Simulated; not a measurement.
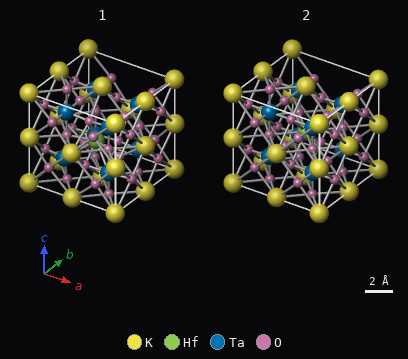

Two geometries of a defect cell of composition K₇HfTa₈O₂₄ (cell charge −1), drawn at one scale. One is the start of a relaxation, the other its converged end. A ball-and-stick model of the cell of the calculation (origin shifted), seen from a free direction.

Level of theory: DFT, PBEsol, PAW, plane waves. Set-up: plane-wave cutoff 420 eV; k-point mesh 1 × 1 × 1; mesh shifted by (0.25, 0.25, 0.25); collinear spin; atoms relaxed in a fixed cell; force threshold 0.03 eV/Å; at most 80 steps.

Which of the two is the end point?

Answer. Structure 1 is the relaxed one. The atoms of the start lie slightly off their symmetric places, so part of the fall in energy undoes that. The Hf atom moves most: 0.92 Å along [0 −2 −1]. Largest moves by element: Hf 0.92 Å, O 0.51 Å, K 0.14 Å, Ta 0.13 Å. The cell doesn't change. Near-neighbour distances that change, for instance: Hf–O 2.839 → 3.723 Å, Hf–O 2.866 → 3.632 Å, Hf–O 2.791 → 2.059 Å, Hf–O 2.841 → 3.566 Å. Bonds break, among them: Hf–O (2.84 → 3.72 Å). Among the angles between lasting bonds that change: Hf–O–Ta 90.1° → 124.8°, Hf–O–Ta 91.5° → 125.1°, O–Hf–O 121.9° → 154.3°. Over 12 geometry steps the energy falls by 3.022 eV per cell of the calculation. The largest force component goes from 1.9 to 0.02 eV/Å.

Limits of the set-up: the periodic images lie only 8.0 Å apart, so the values are limited by the cell's size; the cell is charged, on a uniform background, and energies carry no finite-size correction.

Timing: the PBEsol relaxation behind this (40 atoms in its input) took 18 s (wall time) on one NVIDIA GB200 GPU, with 8 threads of Arm Neoverse V2. Command: `dft run in.yaml --threads 8 --pin off --max-ram 118750MiB --runs-dir r --events-out ev --progress --plain --backend cuda --devices 0, --max-vram 170GiB`. The host was shared, so the time is rough. The program was a development build.
